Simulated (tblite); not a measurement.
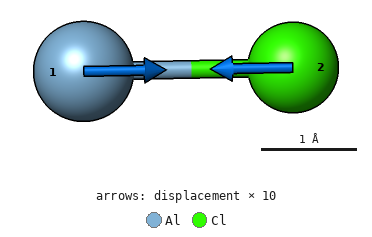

This is a relaxation of AlCl. The starting structure is drawn; blue arrows show the displacements, 10 times their true length. The two geometries are superimposed by the best rigid fit.

A ball-and-stick model, seen at a tilt.

Method: GFN2-xTB geometry optimisation, gas phase (tblite 0.8.0). 

### What happened in the run?

After 6 geometry steps the energy has fallen by 19.5 kJ/mol. The largest moves after the best rigid fit, 0.089 Å, are those of Al1 and Cl2. By element the largest moves are Al 0.089 Å, Cl 0.089 Å. Near-neighbour distances that change, for instance: Al1–Cl2 2.214 → 2.037 Å.

Time and hardware: the GFN2-xTB geometry optimisation behind this took 0.02 s of wall time on one thread of Intel Xeon Platinum 8259CL. Shared host.
